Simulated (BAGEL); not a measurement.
# RI-MP2/6-31G(d) (density fitting with cc-pvqz-jkfit, spherical functions) run of C4H10O2 (SMILES COC(C)OC)

Aim: the energy change on altering one bond length of C4H10O2 at RI-MP2/6-31G* (density fitting with cc-pvqz-jkfit, spherical functions), from 2 runs. 

Program for the calculation: BAGEL 1.2.2.

2 further runs of the same task are left out: 1 that didn't finish, 1 set aside as unsound or not needed.

### 1 The system as given

C4H10O2 has 16 atoms, charge 0, and is taken as a singlet. As SMILES, `COC(C)OC`. The coordinates come from a PBE0-D4/def2-TZVP relaxation. This is one conformer, not always the lowest.

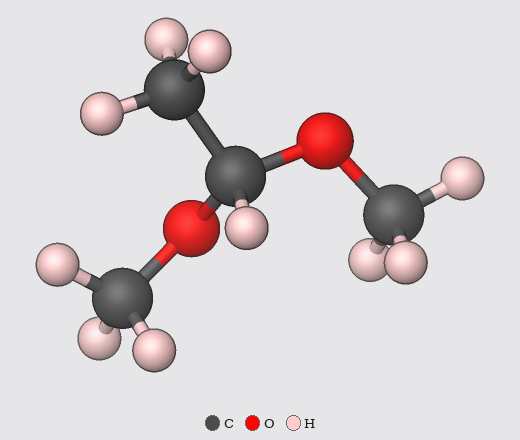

The structure, seen from a chosen angle (carbon dark grey, oxygen red, hydrogen pink).

### 2 The energy at RI-MP2/6-31G(d) (density fitting with cc-pvqz-jkfit, spherical functions)

Input file calc.json:

```json
{ "bagel": [

{
  "title": "molecule",
  "basis": "6-31gs.json",
  "df_basis": "cc-pvqz-jkfit",
  "angstrom": true,
  "geometry": [
    { "atom": "C", "xyz": [      -1.249920,      -1.373920,       1.288030 ] },
    { "atom": "O", "xyz": [      -0.381610,      -1.467760,       0.183790 ] },
    { "atom": "C", "xyz": [       0.307300,      -0.299690,      -0.085650 ] },
    { "atom": "C", "xyz": [       1.308980,      -0.594470,      -1.174330 ] },
    { "atom": "O", "xyz": [      -0.621540,       0.686550,      -0.478240 ] },
    { "atom": "C", "xyz": [      -0.179780,       2.000770,      -0.281090 ] },
    { "atom": "H", "xyz": [      -1.668520,      -2.366950,       1.448710 ] },
    { "atom": "H", "xyz": [      -0.705240,      -1.065850,       2.191130 ] },
    { "atom": "H", "xyz": [      -2.059890,      -0.663450,       1.102740 ] },
    { "atom": "H", "xyz": [       0.814040,       0.058570,       0.832630 ] },
    { "atom": "H", "xyz": [       2.020630,      -1.349850,      -0.838550 ] },
    { "atom": "H", "xyz": [       0.781300,      -0.966270,      -2.053810 ] },
    { "atom": "H", "xyz": [       1.860630,       0.307190,      -1.445310 ] },
    { "atom": "H", "xyz": [       0.117410,       2.174220,       0.762760 ] },
    { "atom": "H", "xyz": [      -1.011890,       2.661740,      -0.524010 ] },
    { "atom": "H", "xyz": [       0.668120,       2.259170,      -0.928800 ] }
  ]
},

{
  "title": "hf"
},

{
  "title": "mp2",
  "ncore": 6
}

]}
```

The basis set 6-31G* is read from a file made from the Basis Set Exchange's data (not shown).

Run with:

```console
$ BAGEL_NUM_THREADS=1 BAGEL calc.json > calc.out
```

Output:

```text
* using 1 threads per process

  ===============================================================
  ===============================================================

  *** Geometry ***

  { "atom" : "C", "xyz" : [     -2.362006,     -2.596333,      2.434024 ] },
  { "atom" : "O", "xyz" : [     -0.721138,     -2.773664,      0.347313 ] },
  { "atom" : "C", "xyz" : [      0.580713,     -0.566332,     -0.161855 ] },
  { "atom" : "C", "xyz" : [      2.473614,     -1.123385,     -2.219162 ] },
  { "atom" : "O", "xyz" : [     -1.174540,      1.297391,     -0.903743 ] },
  { "atom" : "C", "xyz" : [     -0.339735,      3.780907,     -0.531183 ] },
  { "atom" : "H", "xyz" : [     -3.153046,     -4.472887,      2.737665 ] },
  { "atom" : "H", "xyz" : [     -1.332710,     -2.014165,      4.140636 ] },
  { "atom" : "H", "xyz" : [     -3.892628,     -1.253739,      2.083877 ] },
  { "atom" : "H", "xyz" : [      1.538313,      0.110681,      1.573443 ] },
  { "atom" : "H", "xyz" : [      3.818437,     -2.550847,     -1.584630 ] },
  { "atom" : "H", "xyz" : [      1.476443,     -1.825986,     -3.881138 ] },
  { "atom" : "H", "xyz" : [      3.516081,      0.580505,     -2.731240 ] },
  { "atom" : "H", "xyz" : [      0.221873,      4.108680,      1.441407 ] },
  { "atom" : "H", "xyz" : [     -1.912195,      5.029960,     -0.990235 ] },
  { "atom" : "H", "xyz" : [      1.262564,      4.269213,     -1.755178 ] },

  Number of auxiliary basis functions:     1146

  Since a DF basis is specified, we compute 2- and 3-index integrals:
    o Being stored without compression. Storage requirement is 0.099 GB

  Number of basis functions:      104
  Number of electrons      :       50

    * METHOD: MOLECULE                             2.08

  *** RHF ***

  === Nuclear Repulsion ===
   269.8438980293

      * DIIS with orbital gradients will be used.

  === RHF iteration (6-31gs.json) ===
      0       -306.75666344          0.01638610           0.43
      1       -306.93042143          0.00886936           0.42
      2       -306.98592067          0.00175262           0.40
      3       -306.98870826          0.00032440           0.40
      4       -306.98881195          0.00006992           0.40
      5       -306.98881892          0.00001556           0.40
      6       -306.98881927          0.00000768           0.37
      7       -306.98881934          0.00000192           0.40
      8       -306.98881934          0.00000052           0.39
      9       -306.98881934          0.00000019           0.41
     10       -306.98881934          0.00000006           0.41
     11       -306.98881934          0.00000003           0.41
     12       -306.98881934          0.00000001           0.41
    * SCF iteration converged.

    * Permanent dipole moment:
           (   -0.368987,    -0.601304,    -0.507053) a.u.

    * METHOD: HF                                   5.98

  *** RHF ***

  === Nuclear Repulsion ===
   269.8438980293

      * DIIS with orbital gradients will be used.

  === RHF iteration (6-31gs.json) ===
      0       -306.98881934          0.00000000           0.41
    * SCF iteration converged.

    * Permanent dipole moment:
           (   -0.368986,    -0.601304,    -0.507053) a.u.

  === DF-MP2 calculation ===

    * freezing 6 orbitals
    * 3-index integral transformation done
    * assembly done

      MP2 correlation energy:   -0.8677752762      0.35

      MP2 total energy:       -307.8565946172

    * METHOD: MP2                                  1.21

  ===============================================================
```

Wall time 9.6 s (1 thread of Arm Neoverse V1, shared host); peak memory 0.33 GiB.

### 3 The distorted shape

Input file calc.json:

```json
{ "bagel" : [

{
  "title" : "molecule",
  "basis" : "6-31gs.json",
  "df_basis" : "cc-pvqz-jkfit",
  "angstrom" : true,
  "geometry" : [
    { "atom" : "C", "xyz" : [      -2.451913,      -1.020191,       2.594421 ] },
    { "atom" : "O", "xyz" : [      -1.583603,      -1.114031,       1.490181 ] },
    { "atom" : "C", "xyz" : [      -0.894693,       0.054039,       1.220741 ] },
    { "atom" : "C", "xyz" : [       1.308980,      -0.594470,      -1.174330 ] },
    { "atom" : "O", "xyz" : [      -1.823533,       1.040279,       0.828151 ] },
    { "atom" : "C", "xyz" : [      -1.381773,       2.354499,       1.025301 ] },
    { "atom" : "H", "xyz" : [      -2.870513,      -2.013221,       2.755101 ] },
    { "atom" : "H", "xyz" : [      -1.907233,      -0.712121,       3.497521 ] },
    { "atom" : "H", "xyz" : [      -3.261883,      -0.309721,       2.409131 ] },
    { "atom" : "H", "xyz" : [      -0.387953,       0.412299,       2.139021 ] },
    { "atom" : "H", "xyz" : [       2.020630,      -1.349850,      -0.838550 ] },
    { "atom" : "H", "xyz" : [       0.781300,      -0.966270,      -2.053810 ] },
    { "atom" : "H", "xyz" : [       1.860630,       0.307190,      -1.445310 ] },
    { "atom" : "H", "xyz" : [      -1.084583,       2.527949,       2.069151 ] },
    { "atom" : "H", "xyz" : [      -2.213883,       3.015469,       0.782381 ] },
    { "atom" : "H", "xyz" : [      -0.533873,       2.612899,       0.377591 ] }
  ]
},

{
  "title" : "hf"
},

{
  "title" : "mp2",
  "ncore" : 6
}

]}
```

The basis set 6-31G* is read from a file made from the Basis Set Exchange's data (not shown).

Run with:

```console
$ BAGEL_NUM_THREADS=1 BAGEL calc.json > calc.out
```

Output:

```text
* using 1 threads per process

  ===============================================================
  ===============================================================

  *** Geometry ***

  { "atom" : "C", "xyz" : [     -4.633444,     -1.927882,      4.902745 ] },
  { "atom" : "O", "xyz" : [     -2.992576,     -2.105213,      2.816034 ] },
  { "atom" : "C", "xyz" : [     -1.690725,      0.102119,      2.306866 ] },
  { "atom" : "C", "xyz" : [      2.473614,     -1.123385,     -2.219162 ] },
  { "atom" : "O", "xyz" : [     -3.445978,      1.965842,      1.564979 ] },
  { "atom" : "C", "xyz" : [     -2.611173,      4.449358,      1.937538 ] },
  { "atom" : "H", "xyz" : [     -5.424483,     -3.804436,      5.206386 ] },
  { "atom" : "H", "xyz" : [     -3.604148,     -1.345714,      6.609357 ] },
  { "atom" : "H", "xyz" : [     -6.164066,     -0.585288,      4.552598 ] },
  { "atom" : "H", "xyz" : [     -0.733125,      0.779132,      4.042164 ] },
  { "atom" : "H", "xyz" : [      3.818437,     -2.550847,     -1.584630 ] },
  { "atom" : "H", "xyz" : [      1.476443,     -1.825986,     -3.881138 ] },
  { "atom" : "H", "xyz" : [      3.516081,      0.580505,     -2.731240 ] },
  { "atom" : "H", "xyz" : [     -2.049565,      4.777131,      3.910129 ] },
  { "atom" : "H", "xyz" : [     -4.183633,      5.698411,      1.478486 ] },
  { "atom" : "H", "xyz" : [     -1.008874,      4.937664,      0.713544 ] },

  Number of auxiliary basis functions:     1146

  Since a DF basis is specified, we compute 2- and 3-index integrals:
    o Being stored without compression. Storage requirement is 0.099 GB

  Number of basis functions:      104
  Number of electrons      :       50

    * METHOD: MOLECULE                             2.04

  *** RHF ***

  === Nuclear Repulsion ===
   240.9436629359

      * DIIS with orbital gradients will be used.

  === RHF iteration (6-31gs.json) ===
      0       -306.38815204          0.01880550           0.43
      1       -306.44489636          0.01819686           0.42
      2       -306.71509236          0.00399720           0.42
      3       -306.73108634          0.00202990           0.42
      4       -306.73493982          0.00036415           0.41
      5       -306.73516548          0.00023370           0.41
      6       -306.73523332          0.00009958           0.42
      7       -306.73524964          0.00003105           0.42
      8       -306.73525088          0.00000938           0.42
      9       -306.73525098          0.00000484           0.41
     10       -306.73525102          0.00000137           0.41
     11       -306.73525102          0.00000044           0.38
     12       -306.73525102          0.00000024           0.39
     13       -306.73525102          0.00000010           0.38
     14       -306.73525102          0.00000003           0.39
     15       -306.73525102          0.00000001           0.38
     16       -306.73525102          0.00000001           0.41
    * SCF iteration converged.

    * Permanent dipole moment:
           (    0.006548,    -0.801283,    -0.831115) a.u.

    * METHOD: HF                                   7.62

  *** RHF ***

  === Nuclear Repulsion ===
   240.9436629359

      * DIIS with orbital gradients will be used.

  === RHF iteration (6-31gs.json) ===
      0       -306.73525102          0.00000001           0.40
    * SCF iteration converged.

    * Permanent dipole moment:
           (    0.006546,    -0.801282,    -0.831114) a.u.

  === DF-MP2 calculation ===

    * freezing 6 orbitals
    * 3-index integral transformation done
    * assembly done

      MP2 correlation energy:   -0.9276366395      0.38

      MP2 total energy:       -307.6628876575

    * METHOD: MP2                                  1.23

  ===============================================================
```

Wall time 11 s (1 thread of Arm Neoverse V1, shared host); peak memory 0.32 GiB.

### 4 Summary of results

Level: RI-MP2/6-31G* (density fitting with cc-pvqz-jkfit, spherical functions), 6 core orbitals frozen.

```
                                                         quantity          value
                                        first shape: total energy  -307.85659 Eh
         first shape: correlation energy (6 core orbitals frozen)     -867.8 mEh
                                    distorted shape: total energy  -307.66289 Eh
     distorted shape: correlation energy (6 core orbitals frozen)     -927.6 mEh
energy change with the C3–C4 bond stretched from 1.508 to 3.319 Å       5.271 eV
```

In words: One bond (distorted shape) is far stretched, which a spin-restricted single reference describes badly; perturbation theory on it can break down and give far too much correlation. With the C3–C4 bond stretched from 1.508 to 3.319 Å the energy rises by 5.27 eV (122 kcal/mol). The first shape isn't relaxed at this level, so the change isn't measured from a minimum. A restricted reference can't describe the breaking bond well at this length.
